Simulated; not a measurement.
Geometry relaxation of C$_{7}$H$_{14}$ (charge +1) (part 1 of 2)

C$_{7}$H$_{14}$ (methylcyclohexane), charge +1, multiplicity 2, computed with HF/STO-3G, UHF.

The geometry was optimised with HF/STO-3G. Figures and captions count atoms from 1; the log counts them from 0 in places.

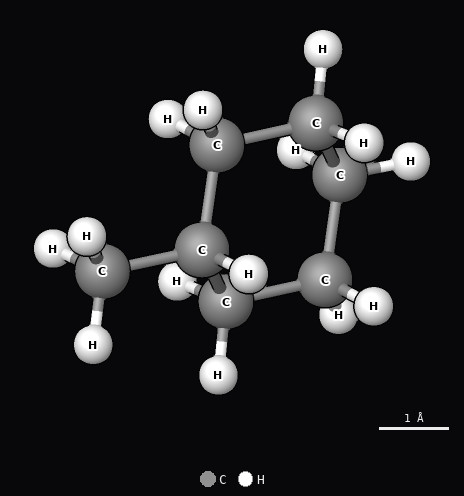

The structure as given in the input (ball-and-stick view, seen at a tilt). Bond lengths as drawn: C–C 1.54 to 1.55 Å and C–H 1.09 Å.

Input
```yaml
crystal:
  periodic: [false, false, false]
  atoms:
    - {symbol: C, position_ang: [2.435963, 0.025475, 0.361540]}
    - {symbol: C, position_ang: [1.003355, 0.145697, -0.202302]}
    - {symbol: C, position_ang: [0.311440, -1.237796, -0.271682]}
    - {symbol: C, position_ang: [-1.127792, -1.126878, -0.819009]}
    - {symbol: C, position_ang: [-1.969894, -0.139396, 0.016220]}
    - {symbol: C, position_ang: [-1.287977, 1.242962, 0.093286]}
    - {symbol: C, position_ang: [0.151548, 1.127708, 0.638944]}
    - {symbol: H, position_ang: [3.033619, -0.643276, -0.250718]}
    - {symbol: H, position_ang: [2.418856, -0.365625, 1.374485]}
    - {symbol: H, position_ang: [2.922816, 0.995991, 0.380335]}
    - {symbol: H, position_ang: [1.069983, 0.540649, -1.216556]}
    - {symbol: H, position_ang: [0.285453, -1.675569, 0.724399]}
    - {symbol: H, position_ang: [0.892942, -1.905167, -0.904375]}
    - {symbol: H, position_ang: [-1.094406, -0.786467, -1.852229]}
    - {symbol: H, position_ang: [-1.598440, -2.107987, -0.815067]}
    - {symbol: H, position_ang: [-2.095826, -0.535173, 1.022204]}
    - {symbol: H, position_ang: [-2.961309, -0.038241, -0.420625]}
    - {symbol: H, position_ang: [-1.261579, 1.686767, -0.900131]}
    - {symbol: H, position_ang: [-1.869773, 1.906212, 0.730242]}
    - {symbol: H, position_ang: [0.119396, 0.781132, 1.670132]}
    - {symbol: H, position_ang: [0.621615, 2.108964, 0.640908]}
basis:
  gaussian: {orbitals: STO-3G}
total_charge: 1
magnetization: {spin_polarized: true, initial_magnetization: 1}
hamiltonian: {xc: hf}
relax: {}
```

Hardware: 4 threads of AMD EPYC (Zen 3), 24 GiB of memory available, shared host.

Run as:
```bash
dft run input.yaml --threads 4 --pin off --max-ram 12180MiB --events-out events.jsonl --progress --plain --runs-dir runs
```

What the program printed
```
The last accepted step is kept in runs//last_step.txt (removed where the run ends without a failure and the disk answers)
Functional definition: HF
  name "HF"
  exchange = exact_x
  correlation = 0
760 factors; integrals over basis functions are off by at most 1.6e-5 eV
mean field evaluation 1: about -7337.6300 eV, gradient 1.2e1 eV
mean field evaluation 2: about -7338.0191 eV, gradient 1.1e1 eV
mean field evaluation 4: about -7339.2203 eV, gradient 8.2e-1 eV
mean field evaluation 8: about -7339.2980 eV, gradient 3.2e-1 eV
mean field evaluation 16: about -7339.3327 eV, gradient 2.4e-1 eV
mean field evaluation 32: about -7339.3178 eV, gradient 1.6e-5 eV
mean field evaluation 64: about -7339.3187 eV, gradient 2.1e-2 eV
mean field evaluation 96: about -7338.3334 eV, gradient 6.8e-1 eV
mean field evaluation 128: about -7338.9915 eV, gradient 7.0e-1 eV
mean field evaluation 160: about -7339.2905 eV, gradient 5.2e-1 eV
mean field -7339.34748483 eV, -269.7160452792 hartree, gradient 9.9e-6 eV, S^2 0.759211; 6 other end points of the search recorded, 0 dependent functions left out
the calculation of the forces begins
reference -7339.34748483 eV, -269.7160452792 hartree; 28, 27 occupied and 21, 22 virtual orbitals, 760 factors
WARN: the results are in doubt because the forces break the atoms' symmetry
relax step   1: F+E_penalty+E_count = -7339.34748483 eV  Δ(F+E_penalty+E_count) = +0.000e0 eV  max|allowed force component| = 5.001e0 eV/Å  Δτ_max = 0.0000 Å  (341 SCF iters, accepted)
these checks for a lower state are left out or cut short: starts, cluster_reference, orbital_swaps, neighbouring_geometries, increment
760 factors; integrals over basis functions are off by at most 2.8e-5 eV
mean field -7340.17028344 eV, -269.7462825702 hartree, gradient 1.3e-5 eV, S^2 0.759912; 0 other end points of the search recorded, 0 dependent functions left out
[... from here on the field's lines of each further geometry are left out, up to the last ...]
relax step   2: F+E_penalty+E_count = -7340.17028344 eV  Δ(F+E_penalty+E_count) = -8.228e-1 eV  max|allowed force component| = 9.871e-1 eV/Å  Δτ_max = 0.1918 Å  (38 SCF iters, accepted)
relax step   3: F+E_penalty+E_count = -7340.32021644 eV  Δ(F+E_penalty+E_count) = -1.499e-1 eV  max|allowed force component| = 1.046e0 eV/Å  Δτ_max = 0.0594 Å  (40 SCF iters, accepted)
relax step   4: F+E_penalty+E_count = -7340.38442615 eV  Δ(F+E_penalty+E_count) = -6.421e-2 eV  max|allowed force component| = 1.069e0 eV/Å  Δτ_max = 0.0326 Å  (39 SCF iters, accepted)
relax step   5: F+E_penalty+E_count = -7340.27495195 eV  Δ(F+E_penalty+E_count) = +1.095e-1 eV  max|allowed force component| = 2.221e0 eV/Å  Δτ_max = 0.1838 Å  (34 SCF iters, rejected (line search))
relax step   6: F+E_penalty+E_count = -7340.47423662 eV  Δ(F+E_penalty+E_count) = -8.981e-2 eV  max|allowed force component| = 8.929e-1 eV/Å  Δτ_max = 0.0648 Å  (35 SCF iters, accepted)
relax step   7: F+E_penalty+E_count = -7340.51874971 eV  Δ(F+E_penalty+E_count) = -4.451e-2 eV  max|allowed force component| = 2.483e-1 eV/Å  Δτ_max = 0.1000 Å  (34 SCF iters, accepted)
relax step   8: F+E_penalty+E_count = -7340.52324935 eV  Δ(F+E_penalty+E_count) = -4.500e-3 eV  max|allowed force component| = 2.706e-1 eV/Å  Δτ_max = 0.0281 Å  (30 SCF iters, accepted)
relax step   9: F+E_penalty+E_count = -7340.52601853 eV  Δ(F+E_penalty+E_count) = -2.769e-3 eV  max|allowed force component| = 6.792e-2 eV/Å  Δτ_max = 0.0155 Å  (30 SCF iters, accepted)
relax step  10: F+E_penalty+E_count = -7340.52653780 eV  Δ(F+E_penalty+E_count) = -5.193e-4 eV  max|allowed force component| = 3.491e-2 eV/Å  Δτ_max = 0.0234 Å  (29 SCF iters, accepted)
relax step  11: F+E_penalty+E_count = -7340.52667616 eV  Δ(F+E_penalty+E_count) = -1.384e-4 eV  max|allowed force component| = 2.324e-2 eV/Å  Δτ_max = 0.0133 Å  (30 SCF iters, accepted)
the calculation of the forces begins
reference -7340.52671299 eV, -269.7593811145 hartree; 28, 27 occupied and 21, 22 virtual orbitals, 760 factors
relax step  12: F+E_penalty+E_count = -7340.52671299 eV  Δ(F+E_penalty+E_count) = -3.683e-5 eV  max|allowed force component| = 3.697e-3 eV/Å  Δτ_max = 0.0037 Å  (31 SCF iters, accepted)
760 factors; integrals over basis functions are off by at most 2.0e-5 eV
mean field evaluation 256: about -7340.5258 eV, gradient 1.7e-1 eV
```

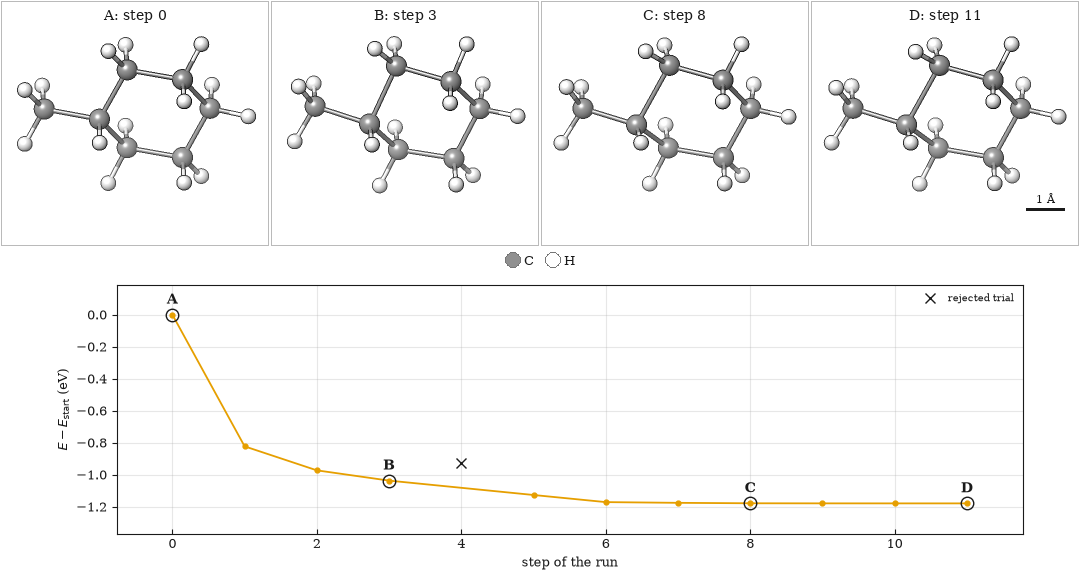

Frames of the relaxation (ball-and-stick view, seen at a tilt) above the curves, on which the letters mark them (the first geometry is step 0 here and step 1 in the log).

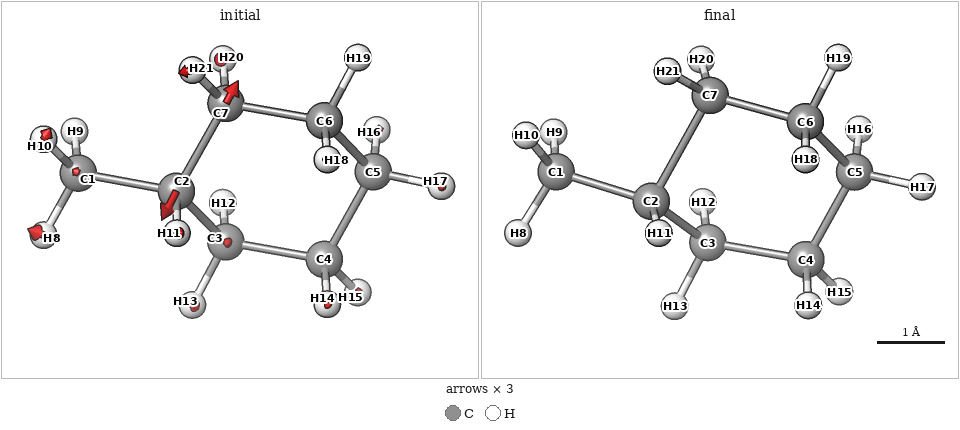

Before (left) and after (right) the relaxation, at one scale (ball-and-stick view, seen at a tilt). The red arrows give the displacements, magnified 3 times. Over 11 geometry steps the energy falls by 1.179 eV. Largest force component: 5 eV/Å at the start, 0.0037 eV/Å at the end. The line search rejected the trial step at point 4 (counted from 0) and went back. C2 moves most after the best rigid fit: 0.17 Å. By element the largest moves are C 0.17 Å, H 0.11 Å. Among the contacts that change: C2–C7 1.548 → 1.856 Å, C1–C2 1.544 → 1.529 Å, C2–C3 1.548 → 1.534 Å, C2–H11 1.090 → 1.098 Å. Among the angles that change: C2–C7–H21 109.6° → 99.2°, C7–C2–H11 108.0° → 97.8°, C2–C7–H20 109.2° → 100.5°. (Atoms are counted from 1 in the order of the input.)

```
mean field -7340.52671299 eV, -269.7593811145 hartree, gradient 1.9e-5 eV, S^2 0.756661; 1 other end points of the search recorded, 0 dependent functions left out
the calculation of the forces begins
reference -7340.52671299 eV, -269.7593811145 hartree; 28, 27 occupied and 21, 22 virtual orbitals, 760 factors
Total energy: -7340.52671299 eV, -269.7593811145 hartree
Atom 0 at     2.466998     0.050461     0.371755 Å, force    -0.000307     0.001198     0.001583 eV/Å
Atom 1 at     1.091952     0.031025    -0.297639 Å, force    -0.001405    -0.000824    -0.000723 eV/Å
Atom 2 at     0.280817    -1.270558    -0.266183 Å, force     0.003204    -0.002530    -0.002538 eV/Å
Atom 3 at    -1.151935    -1.134500    -0.820313 Å, force     0.001103     0.003207     0.001455 eV/Å
Atom 4 at    -1.988201    -0.138497     0.010785 Å, force    -0.003114     0.001591    -0.002230 eV/Å
Atom 5 at    -1.300792     1.240088     0.077332 Å, force    -0.002372    -0.003456    -0.001399 eV/Å
Atom 6 at     0.078057     1.198837     0.728456 Å, force    -0.000676    -0.001015     0.003052 eV/Å
Atom 7 at     3.115817    -0.565800    -0.255707 Å, force    -0.000263    -0.001007     0.000918 eV/Å
Atom 8 at     2.434222    -0.381568     1.367997 Å, force     0.001141    -0.000405     0.000387 eV/Å
Atom 9 at     2.882765     1.053546     0.408046 Å, force     0.000011     0.000759    -0.000273 eV/Å
Atom 10 at     1.041966     0.582967    -1.246043 Å, force    -0.000852     0.001033    -0.003697 eV/Å
Atom 11 at     0.285099    -1.683066     0.741472 Å, force     0.000094    -0.000002     0.000285 eV/Å
Atom 12 at     0.859179    -1.950396    -0.903027 Å, force     0.000454    -0.000251     0.000988 eV/Å
Atom 13 at    -1.108860    -0.810325    -1.858541 Å, force    -0.000027     0.000054    -0.000402 eV/Å
Atom 14 at    -1.624003    -2.114344    -0.798083 Å, force    -0.000112     0.000011    -0.000035 eV/Å
Atom 15 at    -2.132111    -0.521497     1.019436 Å, force     0.000641     0.000952     0.000409 eV/Å
Atom 16 at    -2.969348    -0.017767    -0.443021 Å, force    -0.000538     0.000697     0.000995 eV/Å
Atom 17 at    -1.233416     1.703178    -0.905742 Å, force    -0.000540    -0.000250    -0.000612 eV/Å
Atom 18 at    -1.873872     1.916518     0.723989 Å, force     0.000177    -0.000032    -0.000302 eV/Å
Atom 19 at     0.146989     0.715147     1.708267 Å, force     0.000921    -0.000804     0.003357 eV/Å
Atom 20 at     0.698667     2.096532     0.636767 Å, force     0.002458     0.001073    -0.001218 eV/Å
Dipole moment:     0.443819     0.338732     0.128395 e Å
```

Trajectory as extended XYZ (Å, eV, eV/Å), 12 frames, from step=1 to step=12
```
21
Properties=species:S:1:pos:R:3:forces:R:3 step=1 energy=-7339.34749
C     2.4360    0.0255    0.3615    0.6228   1.6574   2.3061
C     1.0034    0.1457   -0.2023    1.0741  -4.6453  -5.0013
C     0.3114   -1.2378   -0.2717   -1.0291   1.0437   1.2749
C    -1.1278   -1.1269   -0.8190    0.0257  -0.3326  -0.8684
C    -1.9699   -0.1394    0.0162    0.1543   0.4862   0.8596
C    -1.2880    1.2430    0.0933   -0.8050  -2.4572  -3.0218
C     0.1515    1.1277    0.6389   -1.1426   3.6294   4.7432
H     3.0336   -0.6433   -0.2507   -0.4439  -0.2867  -0.7408
H     2.4189   -0.3656    1.3745   -0.0061  -0.0690   0.0895
H     2.9228    0.9960    0.3803    0.1154   0.0729  -0.0273
H     1.0700    0.5406   -1.2166   -0.1472   0.2797  -0.1664
H     0.2855   -1.6756    0.7244    0.0910  -0.0210   0.0512
H     0.8929   -1.9052   -0.9044    0.2938   0.1225  -0.5121
H    -1.0944   -0.7865   -1.8522    0.0266  -0.0257  -0.0652
H    -1.5984   -2.1080   -0.8151   -0.0539   0.0104   0.0800
H    -2.0958   -0.5352    1.0222   -0.0557   0.0489   0.0627
H    -2.9613   -0.0382   -0.4206   -0.0589  -0.0134  -0.2369
H    -1.2616    1.6868   -0.9001    0.0357   0.1198  -0.0739
H    -1.8698    1.9062    0.7302    0.4998   0.4940   1.1413
H     0.1194    0.7811    1.6701    0.1737  -0.2031   0.2428
H     0.6216    2.1090    0.6409    0.6293   0.0892  -0.1372
21
Properties=species:S:1:pos:R:3:forces:R:3 step=2 energy=-7340.17028
C     2.3947    0.1328    0.4213   -0.1113  -0.5168  -0.5778
C     0.9859    0.0922   -0.2954    0.5432  -0.6303   0.2544
C     0.2400   -1.2489   -0.2739    0.8414  -0.7081  -0.8982
C    -1.1847   -1.1740   -0.8583    0.0042   0.2927   0.7869
C    -1.9717   -0.1653    0.0149    0.0339  -0.1156  -0.6460
C    -1.2059    1.1640    0.0342   -0.6380   0.8489   0.9871
C     0.2130    1.1391    0.7257   -0.6886   0.8992   0.1717
H     2.9662   -0.5337   -0.2359    0.2320   0.0473   0.1689
H     2.3685   -0.2824    1.4267   -0.1299   0.0142  -0.0790
H     2.8599    1.1156    0.4245   -0.1867   0.0405  -0.0967
H     1.0235    0.5353   -1.2960   -0.0085   0.0604   0.0807
H     0.2532   -1.6804    0.7269   -0.0543   0.0903  -0.0941
H     0.8328   -1.8890   -0.9404   -0.0170  -0.0958   0.3060
H    -1.1460   -0.8426   -1.8949   -0.0490   0.0155   0.0603
H    -1.6647   -2.1498   -0.8227    0.1318  -0.0371  -0.0104
H    -2.1095   -0.5387    1.0289    0.0701  -0.0280  -0.0863
H    -2.9562   -0.0214   -0.4356    0.0941   0.2714   0.1894
H    -1.1684    1.6411   -0.9459    0.1807  -0.0748   0.0681
H    -1.6838    1.8661    0.7549    0.0606  -0.1300  -0.4204
H     0.1979    0.7474    1.7464   -0.0513  -0.1503  -0.1136
H     0.7553    2.0926    0.6947   -0.2573  -0.0936  -0.0508
21
Properties=species:S:1:pos:R:3:forces:R:3 step=3 energy=-7340.32022
C     2.3996    0.1099    0.4018   -0.2779  -0.0213  -0.1816
C     0.9896    0.0726   -0.2908    1.0458  -0.7200  -0.2041
C     0.2755   -1.2827   -0.2920   -0.0635   0.0308  -0.1024
C    -1.1654   -1.1706   -0.8346   -0.0967   0.1209   0.1698
C    -1.9653   -0.1450    0.0094    0.0153  -0.1820  -0.1959
C    -1.2332    1.2009    0.0491    0.1169   0.2264   0.3025
C     0.1817    1.1499    0.7327   -0.8290   0.7547   0.3567
H     3.0008   -0.5409   -0.2446    0.0315   0.0535   0.0805
H     2.3678   -0.3013    1.4079   -0.0044  -0.0038  -0.0371
H     2.8314    1.1081    0.4077   -0.0290  -0.0447  -0.0297
H     1.0217    0.5251   -1.2869   -0.1434   0.1587   0.0432
H     0.2896   -1.7117    0.7084    0.0096  -0.0121  -0.0254
H     0.8629   -1.9273   -0.9553   -0.0373   0.0404   0.0931
H    -1.1383   -0.8514   -1.8752   -0.0122  -0.0228   0.0060
H    -1.6470   -2.1452   -0.7918    0.0022   0.0128   0.0086
H    -2.1105   -0.5168    1.0221    0.0044   0.0049  -0.0145
H    -2.9474    0.0071   -0.4402    0.0601   0.0112   0.0484
H    -1.1630    1.6656   -0.9348    0.0154  -0.0086   0.0559
H    -1.7255    1.9076    0.7468    0.0470  -0.1268  -0.2271
H     0.1574    0.7417    1.7463    0.1084  -0.1802  -0.0547
H     0.7177    2.1043    0.7142    0.0367  -0.0922  -0.0922
```

Run time: the run behind this (21 atoms in its input) took 13 s of wall time on 4 threads of AMD EPYC 7B13 (Zen 3). The machine was shared, and the program was a development build.
